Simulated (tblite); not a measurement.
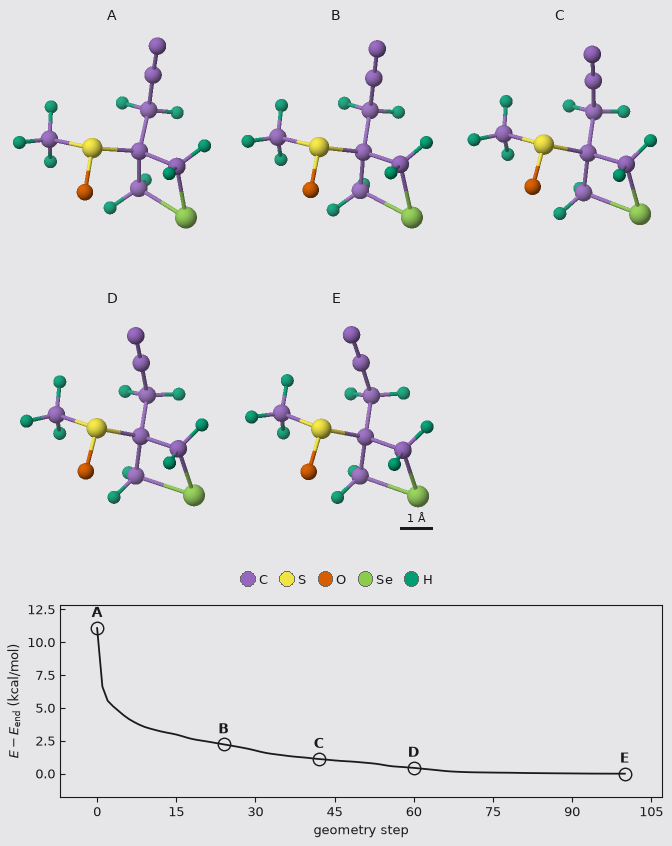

Frames of a relaxation of C7H9OSSe (charge −1), marked on the history of the run. A ball-and-stick model, seen face on.

Level of theory: GFN2-xTB geometry optimisation, gas phase (tblite). 

Describe the path.

After 100 geometry steps the energy has fallen by 11.1 kcal/mol. The largest move after the best rigid fit is that of a C atom, 0.98 Å. Largest moves by element: C 0.98 Å, H 0.55 Å, Se 0.46 Å, S 0.19 Å, O 0.11 Å. Among the contacts that change: C–S 3.169 → 2.634 Å, C–Se 1.945 → 2.012 Å, C–S 1.812 → 1.845 Å, O–S 1.518 → 1.486 Å. Among the angles between lasting bonds that change: C–S–C 106.0° → 98.0°, C–C–S 112.2° → 105.6°, C–C–C 112.4° → 118.5°. Among other motions, torsion angles change about C–C by about 20°. From step 0 to 24: an H atom moves most (0.23 Å), energy −8.86 kcal/mol. From step 24 to 42: a C atom moves most (0.36 Å), energy −1.11 kcal/mol. From step 42 to 60: a C atom moves most (0.30 Å), energy −0.67 kcal/mol. From step 60 to 100: a C atom moves most (0.29 Å), energy −0.44 kcal/mol.

The GFN2-xTB geometry optimisation behind this (19 atoms in its input) took 1.1 s (wall time) on one thread of Arm Neoverse V1, with a peak memory of 0.18 GiB. The host was shared with other jobs.
